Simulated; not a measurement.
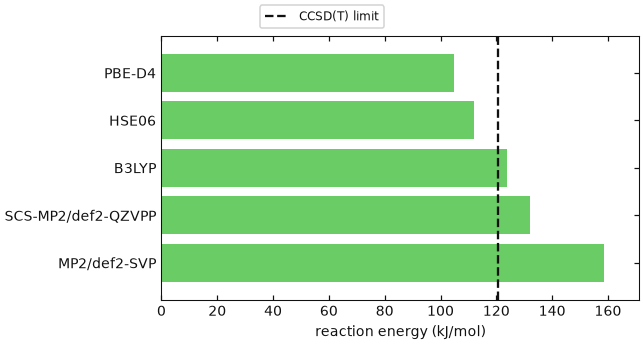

Electronic reaction energy of BGeH₅O (O[BH][GeH3]) + BH₃ (B) → B₂GeH₆ (B[BH][GeH3]) + H₂O (O) (SMILES in brackets) at several levels (functionals in def2-TZVPP unless a basis is named), isolated molecules at PBE0-D4 triple-zeta geometries, minima by their frequencies, no zero-point or thermal terms. The line is frozen-core CCSD(T) at the basis limit (MP2 extrapolated from triple and quadruple zeta, plus CCSD(T) less MP2 in a smaller set). No dispersion term is added to HSE06 and B3LYP. The distance of SCS-MP2/def2-QZVPP and MP2/def2-SVP to the limit includes basis error. The limit lies 5.8 kJ/mol from CCSD(T)/def2-TZVPP, so the line itself is uncertain by a part of that.

### What do zero-point energy and temperature add?

Zero-point change −2.5 kJ/mol; at 298.15 K and 1 bar the CCSD(T) limit plus thermal terms gives an enthalpy of reaction of 120.4 and a free energy of 115.2 kJ/mol (harmonic PBE0-D4 modes, ideal gas).

### Give the values.

```csv
level,kJ/mol,less CCSD(T) limit
PBE-D4,104.7,−15.8
HSE06,111.9,−8.7
B3LYP,123.9,3.3
SCS-MP2/def2-QZVPP,132.1,11.5
MP2/def2-SVP,158.6,38.0
CCSD(T) limit,120.6,0.0
```

Note: no scalar relativity up to krypton; outer-core shells are correlated without core-valence functions, which makes the correlated values less sure.
